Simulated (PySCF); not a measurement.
# C4H10OSi2: what the fields show

```xyz
17

O     3.6620    0.1978    0.5274
Si    2.3740    0.7762   -0.2878
Si    0.4769   -0.3727    0.3325
C    -0.8137    0.5615    1.3329
C    -2.0242    0.4181    0.8074
C    -2.1774   -0.4350   -0.4120
C    -0.8073   -0.6671   -1.0553
H     3.9362   -0.7126    0.4808
H     2.6577    0.6872   -1.7298
H     2.4457    2.1767    0.1160
H     0.7483   -1.6662    1.0158
H    -0.6511    1.1470    2.2243
H    -2.9196    0.8617    1.2244
H    -2.6119   -1.3909   -0.1009
H    -2.8827    0.0189   -1.1136
H    -0.6591    0.0617   -1.8536
H    -0.7608   -1.6502   -1.5187
```

Geometry: GFN2-xTB.

Level of theory: PySCF, PBE0/pcSseg-1, SCF density, gas phase, non-relativistic.

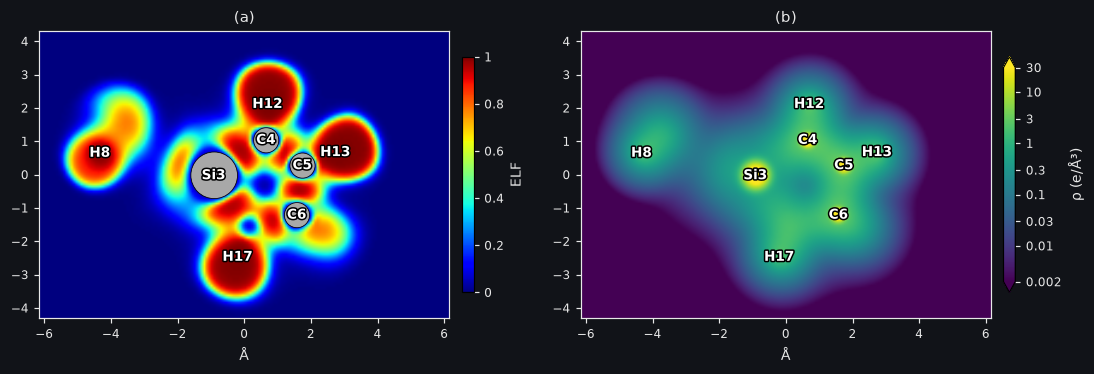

Figure 1. (a) electron localisation function; (b) electron density on the plane of atoms C6, C5 and H13. Grey discs cover the atomic cores in the ELF map.

Question: What do the fields say about this system?

Answer: Atoms in the plane: Si, C and H.
C–C (1.33 Å): ρ is about 2.3 e/Å³ halfway; the ELF peaks at about 0.95 between the atoms: a short, multiple covalent bond.
C–Si (1.88 Å): the density is about 0.92 e/Å³ at the midpoint; the ELF peaks at about 0.95 between the atoms (localised, covalent bonding).
C–C (1.50 Å): ρ at the midpoint is about 1.7 e/Å³; the ELF peaks at about 0.95 between the atoms: a shared electron pair.
C–H (1.08 Å): ρ at the midpoint is about 2 e/Å³; the ELF climbs to about 1 towards the hydrogen, as it does in any bond to H (an ordinary covalent bond to hydrogen).

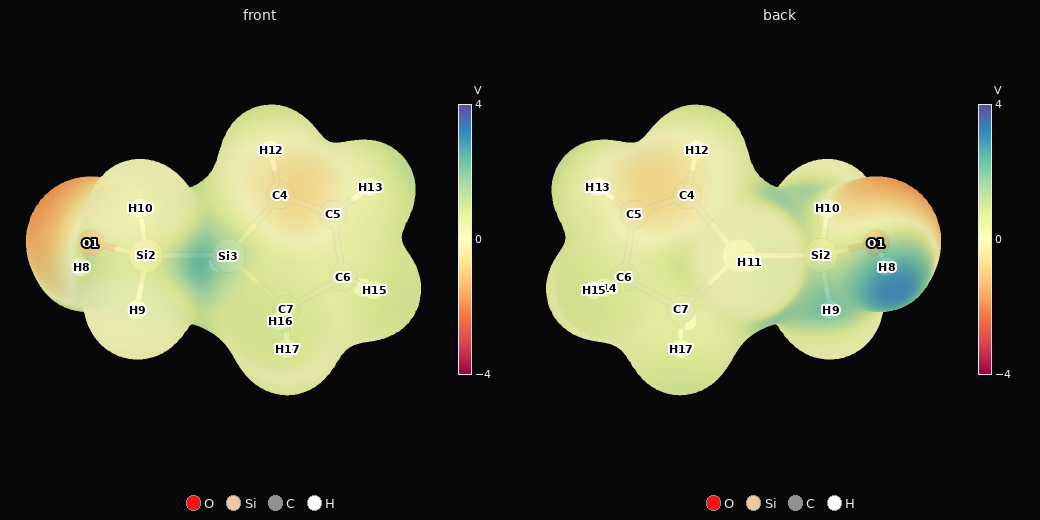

Figure 2. The molecular electrostatic potential painted on the density surface at 0.004 e/bohr³, seen from the front and from behind; red is negative and blue positive.

Question: Describe the electrostatic potential map.

Answer: The most negative region (about −1.8 V) lies over O1, the most positive (about +3.1 V) over H8. O1 is a likely acceptor of a hydrogen bond.

Question: How polar is the molecule by this calculation?

Answer: Its dipole moment is 1.77 D.

Time and hardware: the PBE0/pcSseg-1 NMR shielding run behind this (17 atoms in its input) took 54 s (wall time) on one thread of Intel Xeon at 2.7 GHz, with a peak memory of 0.83 GiB. The host was shared with other jobs, which can slow a run.
